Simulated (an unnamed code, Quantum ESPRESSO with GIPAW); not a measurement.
# What ¹⁷O NMR sees of each atom in CaSi₆P₂O₁₈ glass

The model of phosphosilicate glass has 27 atoms (CaSi₆P₂O₁₈). It was melted and quenched by classical molecular dynamics and then relaxed with PBE. Each point is one O atom, with its shielding from a GIPAW calculation (PBE, Quantum ESPRESSO) and its coupling from the field gradient by the unnamed code.

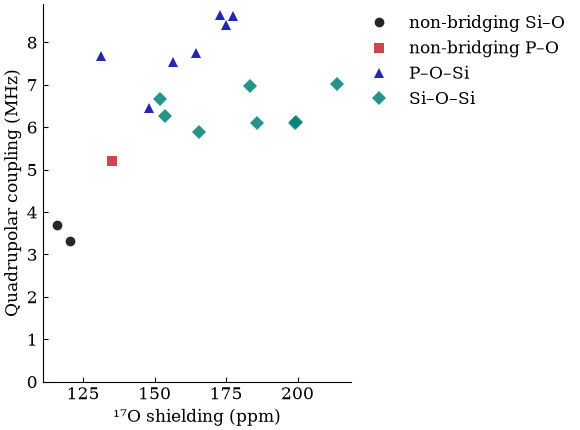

Oxygens bound to one Si and not bridging average 118.1 ppm and oxygens in Si–O–Si bridges 181.6 ppm. The two don't overlap on this axis. The coupling parts them too: 6.4 MHz on average for the second, 3.5 MHz for the first. Computed so, ¹⁷O couplings come out about 10 to 20 % above those measured in silica. With so few atoms and so fast a quench the model tells how the surroundings show in the spectrum, not how common each is in a real glass.

Measured cost of this study's runs, whether or not they are used above (PBE, CaSi6P2O18, 27 atoms, k-mesh 2×2×2), on shared hosts:

| program | run | cutoff | hardware | wall time |
| --- | --- | --- | --- | --- |
| unnamed code | cell relaxation | 420 eV | 4 threads of Arm Neoverse V1 | 1.9 min |
| unnamed code | SCF and fields at the nuclei | 420 eV | 4 threads of Arm Neoverse V1 | 10 s |

Each time is that of one step. Some steps read the files of earlier runs, which need not all be listed here.

[This study's Quantum ESPRESSO runs used a patched development version (8.0dev).]
